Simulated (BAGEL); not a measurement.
**CHF3 (SMILES FC(F)F): a chain of runs**

Aim: a single-point energy (HF/cc-pVDZ), then the energy (NEVPT2(2,2)/cc-pVDZ), then the energy (CASPT2(2,2)/cc-pVDZ) of CHF3. 

The calculation is run with BAGEL 1.2.2.

1 further run of the same task is left out (set aside as unsound or not needed).

### Step 1. The structure to begin with

The species is CHF3 (5 atoms), meant as a singlet with charge 0. As SMILES, `FC(F)F`. The C2–H5 distance was set to 3.059 Å, away from the relaxed value. At this shape a bond of the SMILES string is far longer than usual.

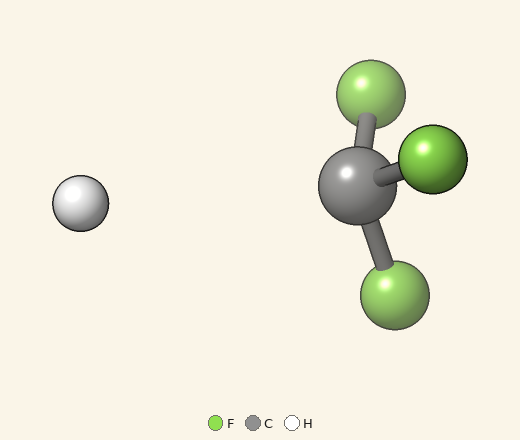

The structure, seen from a chosen angle (fluorine green, carbon grey, hydrogen white).

### Step 2. The energy at HF/cc-pVDZ (density fitting with svp-jkfit) (run 1)

The input, calc.json:

```json
{ "bagel": [

{
  "title": "molecule",
  "basis": "cc-pvdz.json",
  "df_basis": "svp-jkfit",
  "angstrom": true,
  "geometry": [
    { "atom": "F", "xyz": [      -1.307426,      -2.176258,       0.855897 ] },
    { "atom": "C", "xyz": [      -0.619276,      -1.790198,      -0.216473 ] },
    { "atom": "F", "xyz": [       0.408574,      -2.620328,      -0.380763 ] },
    { "atom": "F", "xyz": [      -1.411346,      -1.881648,      -1.282713 ] },
    { "atom": "H", "xyz": [       0.374370,       1.082210,       0.130870 ] }
  ]
},

{ "title": "hf" },

{ "title": "print", "file": "orbitals.molden", "orbitals": true }

]}
```

The basis set cc-pVDZ is read from a file made from the Basis Set Exchange's data (not shown).

The run is started by

```bash
BAGEL_NUM_THREADS=1 BAGEL calc.json > calc.out
```

Log:

```text
* using 1 threads per process

  ===============================================================
  ===============================================================

  *** Geometry ***

  { "atom" : "F", "xyz" : [     -2.470677,     -4.112532,      1.617411 ] },
  { "atom" : "C", "xyz" : [     -1.170262,     -3.382984,     -0.409075 ] },
  { "atom" : "F", "xyz" : [      0.772093,     -4.951702,     -0.719538 ] },
  { "atom" : "F", "xyz" : [     -2.667057,     -3.555799,     -2.423976 ] },
  { "atom" : "H", "xyz" : [      0.707457,      2.045081,      0.247308 ] },

  Number of auxiliary basis functions:      324

  Since a DF basis is specified, we compute 2- and 3-index integrals:
    o Being stored without compression. Storage requirement is 0.010 GB

  Number of basis functions:       61
  Number of electrons      :       34

    * METHOD: MOLECULE                             0.05

  *** RHF ***

  === Nuclear Repulsion ===
   128.7459645613

      * DIIS with orbital gradients will be used.

  === RHF iteration (cc-pvdz.json) ===
      0       -336.25818690          0.02355450           0.01
      1       -336.38846768          0.01783098           0.01
      2       -336.48694508          0.00214224           0.01
      3       -336.48897018          0.00134389           0.01
      4       -336.49018788          0.00019711           0.01
      5       -336.49022939          0.00006495           0.01
      6       -336.49023237          0.00001388           0.01
      7       -336.49023252          0.00000212           0.01
      8       -336.49023252          0.00000052           0.01
      9       -336.49023252          0.00000005           0.01
     10       -336.49023252          0.00000001           0.01
     11       -336.49023252          0.00000000           0.01
    * SCF iteration converged.

    * Permanent dipole moment:
           (    0.009238,     0.026727,     0.003209) a.u.

    * METHOD: HF                                   0.14

    * METHOD: PRINT                                0.01

  ===============================================================
```

Wall time 0.34 s (1 thread of AMD EPYC 9R45 (Zen 5), shared host); peak memory 0.15 GiB.

### Step 3. The energy at NEVPT2(2,2)/cc-pVDZ (density fitting with svp-jkfit) (run 2)

The input, input.json:

```json
{ "bagel" : [

{
  "title" : "molecule",
  "basis" : "cc-pvdz.json",
  "df_basis" : "svp-jkfit",
  "angstrom" : true,
  "geometry" : [
    { "atom" : "F", "xyz" : [      -1.307426,      -2.176258,       0.855897 ] },
    { "atom" : "C", "xyz" : [      -0.619276,      -1.790198,      -0.216473 ] },
    { "atom" : "F", "xyz" : [       0.408574,      -2.620328,      -0.380763 ] },
    { "atom" : "F", "xyz" : [      -1.411346,      -1.881648,      -1.282713 ] },
    { "atom" : "H", "xyz" : [       0.374370,       1.082210,       0.130870 ] }
  ]
},

{
  "title" : "hf"
},

{
  "title" : "casscf",
  "nstate" : 1,
  "nact" : 2,
  "nclosed" : 16,
  "active" : [17, 18],
  "maxiter" : 200,
  "natocc" : true
},

{
  "title" : "nevpt2",
  "nstate" : 1,
  "nact" : 2,
  "nclosed" : 16,
  "active" : [17, 18],
  "maxiter" : 200,
  "natocc" : true,
  "ncore" : 4
},

{
  "title" : "print",
  "file" : "orbitals.molden",
  "orbitals" : true
}

]}
```

The basis set cc-pVDZ is read from a file made from the Basis Set Exchange's data (not shown).

The run is started by

```bash
BAGEL_NUM_THREADS=1 BAGEL input.json > input.out
```

Log:

```text
* using 1 threads per process

  ===============================================================
  ===============================================================

  *** Geometry ***

  { "atom" : "F", "xyz" : [     -2.470677,     -4.112532,      1.617411 ] },
  { "atom" : "C", "xyz" : [     -1.170262,     -3.382984,     -0.409075 ] },
  { "atom" : "F", "xyz" : [      0.772093,     -4.951702,     -0.719538 ] },
  { "atom" : "F", "xyz" : [     -2.667057,     -3.555799,     -2.423976 ] },
  { "atom" : "H", "xyz" : [      0.707457,      2.045081,      0.247308 ] },

  Number of auxiliary basis functions:      324

  Since a DF basis is specified, we compute 2- and 3-index integrals:
    o Being stored without compression. Storage requirement is 0.010 GB

  Number of basis functions:       61
  Number of electrons      :       34

    * METHOD: MOLECULE                             0.05

  *** RHF ***

  === Nuclear Repulsion ===
   128.7459645613

      * DIIS with orbital gradients will be used.

  === RHF iteration (cc-pvdz.json) ===
      0       -336.25818690          0.02355450           0.01
      1       -336.38846768          0.01783098           0.01
      2       -336.48694508          0.00214224           0.01
      3       -336.48897018          0.00134389           0.01
      4       -336.49018788          0.00019711           0.01
      5       -336.49022939          0.00006495           0.01
      6       -336.49023237          0.00001388           0.01
      7       -336.49023252          0.00000212           0.01
      8       -336.49023252          0.00000052           0.01
      9       -336.49023252          0.00000005           0.01
     10       -336.49023252          0.00000001           0.01
     11       -336.49023252          0.00000000           0.01
    * SCF iteration converged.

    * Permanent dipole moment:
           (    0.009238,     0.026727,     0.003209) a.u.

    * METHOD: HF                                   0.14

  ---------------------------
      CASSCF calculation
  ---------------------------

    ==== Active orbitals : =====
         Orbital 17
         Orbital 18
    ============================

    * nstate   :      1
    * nclosed  :     16
    * nact     :      2
    * nvirt    :     43
  === CASSCF iteration (cc-pvdz.json) ===

    * Using the second-order algorithm

      0  0      -336.61906440     8.98e-03      0.00

      1  0      -336.64266515     7.30e-04      0.04

      2  0      -336.64275685     1.06e-04      0.04

      3  0      -336.64275928     1.89e-05      0.04

      4  0      -336.64275935     3.39e-06      0.04

      5  0      -336.64275936     6.12e-07      0.04

      6  0      -336.64275936     1.11e-07      0.04

      7  0      -336.64275936     2.00e-08      0.04

      8  0      -336.64275936     3.64e-09      0.03

    * Second-order optimization converged. *

     guess   0:   closed 1.                   open ..

  === FCI iteration ===

      0  0      -336.46838325     1.11e-01      0.00
      1  0      -336.64267216     3.12e-03      0.00
      2  0 *    -336.64275936     6.21e-16      0.00

     * ci vector, state   0, <S^2> = 0.0000
       2.     0.7850297680
       .2    -0.6194580401

    * METHOD: CASSCF                               0.35

    * freezing 4 orbitals

  === DF-NEVPT2 calculation ===

    * 3-index integral transformation done
    * assembly done

      NEVPT2 correlation energy:   -0.6661770262      0.04

          (+0)     -0.6043137347
          (+0)'    -0.0048991224
          (+1)     -0.0269260384
          (+1)'    -0.0000000000
          (+2)     -0.0000474249
          (-1)     -0.0298452520
          (-1)'     0.0000000000
          (-2)     -0.0001454538

      NEVPT2 total energy:       -337.3089363820

    * METHOD: NEVPT2                               0.06

    * METHOD: PRINT                                0.01

  ===============================================================
```

Run time: 0.76 s. Hardware: 1 thread of AMD EPYC 9R45 (Zen 5), shared host; peak memory 0.15 GiB.

### Step 4. The energy at CASPT2(2,2)/cc-pVDZ (density fitting with svp-jkfit) (run 3)

The input, calc.json:

```json
{ "bagel": [

{
  "title": "molecule",
  "basis": "cc-pvdz.json",
  "df_basis": "svp-jkfit",
  "angstrom": true,
  "geometry": [
    { "atom": "F", "xyz": [   -1.307426,   -2.176258,    0.855897 ] },
    { "atom": "C", "xyz": [   -0.619276,   -1.790198,   -0.216473 ] },
    { "atom": "F", "xyz": [    0.408574,   -2.620328,   -0.380763 ] },
    { "atom": "F", "xyz": [   -1.411346,   -1.881648,   -1.282713 ] },
    { "atom": "H", "xyz": [    0.374370,    1.082210,    0.130870 ] }
  ]
},
{
  "title": "hf"
},
{
  "title": "casscf",
  "nstate": 1,
  "nact": 2,
  "nclosed": 16,
  "active": [17, 18],
  "maxiter": 200,
  "natocc": true
},
{
  "title": "print",
  "file": "orbitals.molden",
  "orbitals": true
},
{
  "title": "smith",
  "method": "caspt2",
  "ms": true,
  "xms": true,
  "sssr": true,
  "shift": 0.2,
  "shift_imag": true,
  "ncore": 4
}

]}
```

The basis set cc-pVDZ is read from a file made from the Basis Set Exchange's data (not shown).

The run is started by

```bash
BAGEL_NUM_THREADS=1 BAGEL calc.json > calc.out
```

Log:

```text
* using 1 threads per process

  ===============================================================
  ===============================================================

  *** Geometry ***

  { "atom" : "F", "xyz" : [     -2.470677,     -4.112532,      1.617411 ] },
  { "atom" : "C", "xyz" : [     -1.170262,     -3.382984,     -0.409075 ] },
  { "atom" : "F", "xyz" : [      0.772093,     -4.951702,     -0.719538 ] },
  { "atom" : "F", "xyz" : [     -2.667057,     -3.555799,     -2.423976 ] },
  { "atom" : "H", "xyz" : [      0.707457,      2.045081,      0.247308 ] },

  Number of auxiliary basis functions:      324

  Since a DF basis is specified, we compute 2- and 3-index integrals:
    o Being stored without compression. Storage requirement is 0.010 GB

  Number of basis functions:       61
  Number of electrons      :       34

    * METHOD: MOLECULE                             0.05

  *** RHF ***

  === Nuclear Repulsion ===
   128.7459645613

      * DIIS with orbital gradients will be used.

  === RHF iteration (cc-pvdz.json) ===
      0       -336.25818690          0.02355450           0.01
      1       -336.38846768          0.01783098           0.01
      2       -336.48694508          0.00214224           0.01
      3       -336.48897018          0.00134389           0.01
      4       -336.49018788          0.00019711           0.01
      5       -336.49022939          0.00006495           0.01
      6       -336.49023237          0.00001388           0.01
      7       -336.49023252          0.00000212           0.01
      8       -336.49023252          0.00000052           0.01
      9       -336.49023252          0.00000005           0.01
     10       -336.49023252          0.00000001           0.01
     11       -336.49023252          0.00000000           0.01
    * SCF iteration converged.

    * Permanent dipole moment:
           (    0.009238,     0.026727,     0.003209) a.u.

    * METHOD: HF                                   0.14

  ---------------------------
      CASSCF calculation
  ---------------------------

    ==== Active orbitals : =====
         Orbital 17
         Orbital 18
    ============================

    * nstate   :      1
    * nclosed  :     16
    * nact     :      2
    * nvirt    :     43
  === CASSCF iteration (cc-pvdz.json) ===

    * Using the second-order algorithm

      0  0      -336.61906440     8.98e-03      0.00

      1  0      -336.64266515     7.30e-04      0.05

      2  0      -336.64275685     1.06e-04      0.04

      3  0      -336.64275928     1.89e-05      0.04

      4  0      -336.64275935     3.39e-06      0.04

      5  0      -336.64275936     6.12e-07      0.04

      6  0      -336.64275936     1.11e-07      0.04

      7  0      -336.64275936     2.00e-08      0.04

      8  0      -336.64275936     3.64e-09      0.03

    * Second-order optimization converged. *

     guess   0:   closed 1.                   open ..

  === FCI iteration ===

      0  0      -336.46838325     1.11e-01      0.00
      1  0      -336.64267216     3.12e-03      0.00
      2  0 *    -336.64275936     6.21e-16      0.00

     * ci vector, state   0, <S^2> = 0.0000
       2.     0.7850297680
       .2    -0.6194580401

    * METHOD: CASSCF                               0.35

    * METHOD: PRINT                                0.01

  === SMITH program ===

    * freezing 4 orbitals

    * Approximate memory requirement for SMITH calulation per MPI process:
      o Storage requirement for T-amplitude, lambda, and residual is 0.01 GB
      o Storage requirement for MO integrals is 0.00 GB
    * Calculating and saving rdm4f

    * Zeroth order energy : state  0       -0.4317615617

    * CASPT2 iteration is performed using orthogonal basis

      -------------------------------------------  CASPT2 iteration  ---------------------------------------------------
       #      aibj      arbs      arbi      airj      risj      airs      arst      rist         Etot      error   time
      ------------------------------------------------------------------------------------------------------------------

       0  -0.60357  -0.00020  -0.03275  -0.03030  -0.00008  -0.00494   0.00000   0.00000   -0.6718464  0.0004976   0.03
       1  -0.60359  -0.00020  -0.03277  -0.03032  -0.00008  -0.00499  -0.00000  -0.00000   -0.6719454  0.0000582   0.02
       2  -0.60359  -0.00020  -0.03277  -0.03032  -0.00008  -0.00499  -0.00000  -0.00000   -0.6719467  0.0000056   0.02
       3  -0.60359  -0.00020  -0.03277  -0.03032  -0.00008  -0.00499  -0.00000  -0.00000   -0.6719467  0.0000005   0.02

      ------------------------------------------------------------------------------------------------------------------

    * CASPT2 energy : state  0     -337.3163052087
        w/o shift correction       -337.3147060345
        reference weight              0.8713650971

    * METHOD: SMITH                                0.14

  ===============================================================
```

Run time: 0.84 s. Hardware: 1 thread of AMD EPYC 9R45 (Zen 5), shared host; peak memory 0.15 GiB.

### Step 5. Summary of results

| quantity | value |
| --- | --- |
| run 1, HF/cc-pVDZ: total energy | -336.49023 Eh |
| run 1, HF/cc-pVDZ: dipole moment | 0.07 D |
| run 1, HF/cc-pVDZ: HOMO energy | -9.18 eV |
| run 1, HF/cc-pVDZ: LUMO energy | -2.57 eV |
| run 1, HF/cc-pVDZ: HOMO–LUMO gap | 6.61 eV |
| run 2, NEVPT2(2,2)/cc-pVDZ: total energy | -337.30894 Eh |
| run 3, CASPT2(2,2)/cc-pVDZ: total energy | -337.31631 Eh |

**Reading.** One bond (run 1, HF/cc-pVDZ) is far stretched, which a spin-restricted single reference describes badly; a broken-symmetry solution may lie lower.
